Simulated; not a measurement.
# Ligand exchange: In(CH3)2(NH2) + C4H10O → In(CH3)2(OH) + C4H11N

Species: In(CH3)2(NH2), singlet; C4H10O (tert-butanol) `CC(C)(C)O`, singlet; In(CH3)2(OH), singlet; C4H11N (tert-butylamine) `CC(C)(C)N`, singlet. The partners trade NH2 for OH: In–NH2 and C–OH bonds give way to In–OH and C–NH2.

Shapes, held fixed at every level: PBE0-D4/def2-TZVP. Flexible molecules stand in one conformer, not always the lowest. Programs: an electronic-structure code. Electronic energies: no zero-point or thermal term.

```json
{"level": "PBE-D4/def2-TZVPP", "kind": "GGA", "ΔE (kJ/mol)": "-31.0", "less CCSD(T)/def2-TZVPP": "-2.6"}
{"level": "B3LYP-D4/def2-TZVPP", "kind": "global hybrid", "ΔE (kJ/mol)": "-29.2", "less CCSD(T)/def2-TZVPP": "-0.8"}
{"level": "PBE0-D4/def2-TZVPP", "kind": "global hybrid", "ΔE (kJ/mol)": "-28.1", "less CCSD(T)/def2-TZVPP": "+0.3"}
{"level": "MP2/def2-SVP", "kind": "perturbation theory", "ΔE (kJ/mol)": "-33.8", "less CCSD(T)/def2-TZVPP": "-5.4"}
{"level": "CCSD(T)/def2-SVP", "kind": "coupled cluster or CI", "ΔE (kJ/mol)": "-29.4", "less CCSD(T)/def2-TZVPP": "-1.0"}
{"level": "CCSD/def2-SVP", "kind": "coupled cluster or CI", "ΔE (kJ/mol)": "-28.9", "less CCSD(T)/def2-TZVPP": "-0.5"}
{"level": "CCSD/def2-TZVPP", "kind": "coupled cluster or CI", "ΔE (kJ/mol)": "-27.2", "less CCSD(T)/def2-TZVPP": "+1.2"}
{"level": "CCSD(T)/def2-TZVPP", "kind": "coupled cluster or CI", "ΔE (kJ/mol)": "-28.4", "less CCSD(T)/def2-TZVPP": "0.0"}
```

The highest level, CCSD(T)/def2-TZVPP, gives ΔE = -28.4 kJ/mol; the levels span -33.8 to -27.2. The column of differences is taken from that level and isn't an error. No measured value is set beside it here. For atoms past krypton def2 sets carry core potentials with scalar relativity. Outer-core shells of In are correlated, in sets that cover them unevenly.

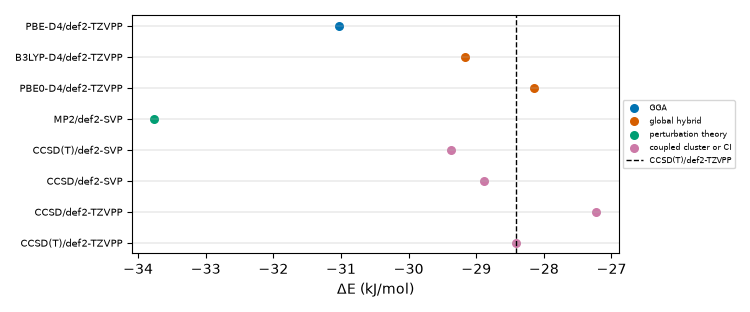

The values of the table, level by level.

Timing: 22 timed runs behind this (inputs of 11 to 16 atoms) took 1.9 s to 17 min of wall time each (median 7 s), on 4 threads of Arm Neoverse V1 or Arm Neoverse V2 (where recorded). Among them: PBE-D4/def2-TZVPP single point (4 runs), 1.9 to 4.4 s each; B3LYP-D4/def2-TZVPP single point (4 runs), 3.4 to 11 s each; CCSD(T)/def2-SVP single point (4 runs), 3.9 to 12 s each; CCSD(T)/def2-TZVPP single point (4 runs), 42 s to 17 min each. This isn't a like-for-like benchmark. Some hosts were shared with other jobs. The program was a development build.
